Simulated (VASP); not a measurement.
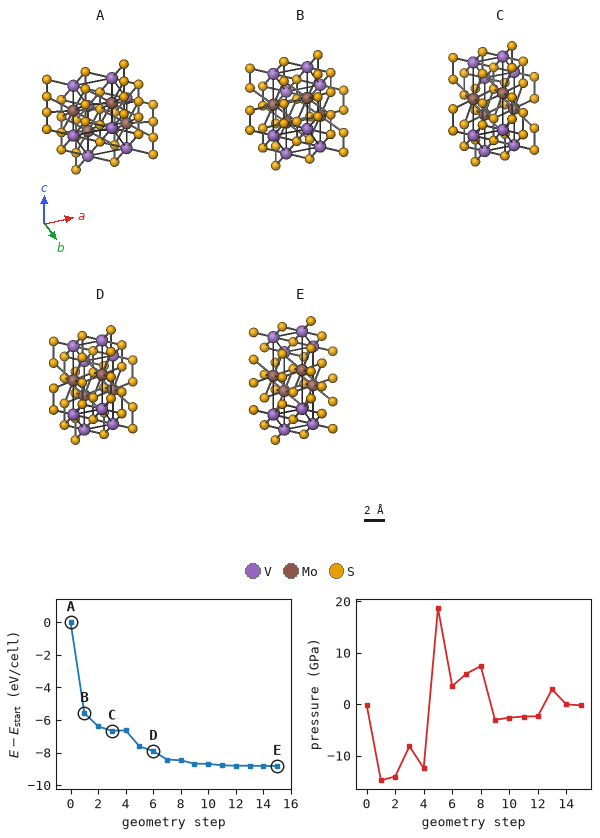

Frames of a relaxation of solid VMoS$_{3}$ (a generated structure, set up in P4/mmm), marked on the history of the run. Style: ball-and-stick. Shown: the cell of the calculation, from a free direction.

The run lets cell and atoms move.

Level of theory: Kohn-Sham DFT of a periodic cell, PBE, VASP PAW PBE potentials, recommended (VASP 6.6.1).

The input:
```
  PREC = Normal
  ENCUT = 520
  EDIFF = 1E-4
  ISMEAR = 0
  SIGMA = 0.15
  LREAL = F
  LASPH = T
  NELM = 60
  ALGO = Fast
  ISIF = 3
  LWAVE = F
  LCHARG = F
  ISPIN = 2
  MAGMOM = 2 1 0 0 0
  LORBIT = 11
  LMAXMIX = 4
  GGA = PE
  IBRION = 2
  NSW = 24
  EDIFFG = -0.08
```

Launched with:
```bash
cat potpaw_PBE.64/V_sv/POTCAR potpaw_PBE.64/Mo_sv/POTCAR potpaw_PBE.64/S/POTCAR > POTCAR
mpirun -np 1 vasp_std > vasp.out
```

Describe the path.

Answer. The largest moves relative to the cell, 0.071 Å, are those of S atoms. V and Mo stay in place. The volume changes by −13.8 %, with a = b 4.182 → 3.113 Å (−25.6 %), c 5.932 → 9.227 Å (+55.5 %). Some distances before and after: Mo–V 2.966 → 4.613 Å, S–S 2.029 → 3.226 Å, S–S 1.875 → 2.774 Å, S–V 2.957 → 2.201 Å. Near contacts open, among them: S–S (1.87 → 2.77 Å), S–S (2.03 → 3.23 Å). Among the angles between lasting bonds that change: Mo–S–Mo 144.8° → 115.6°, Mo–S–Mo 84.8° → 73.5°. The space group stays P4/mmm (No. 123). Over 15 geometry steps the energy falls by 8.819 eV per cell of the calculation. Largest force component: 3.1 eV/Å at the start, 0.042 eV/Å at the end. Pressure: −0.08 GPa at the start and −0.19 GPa at the end. The volume changes by over a tenth within one run on a fixed set of plane waves, so the end point should be relaxed again from the new cell. It ran on 1 thread of Intel(R) Xeon(R) Platinum 8488C (Sapphire Rapids), with other jobs on the host. From step 0 to 1: S atoms move most (0.18 Å), volume −4.1 %, energy −5.571 eV per cell of the calculation. From step 1 to 3: S atoms move most (0.16 Å), volume −10.6 %, energy −1.085 eV per cell of the calculation. From step 3 to 6: S atoms move most (0.14 Å), volume −11.4 %, energy −1.243 eV per cell of the calculation. From step 6 to 15: S atoms move most (0.32 Å), volume +13.4 %, energy −0.920 eV per cell of the calculation.

Limits of the set-up: only the magnetic order of this start and cell was tried (total moment 1.0 μB per cell).

The PBE cell relaxation behind this (5 atoms in its input) took 8.2 min of wall time on one MPI rank of Intel Xeon Platinum 8488C (Sapphire Rapids). The machine was shared with other jobs, which can slow a run.
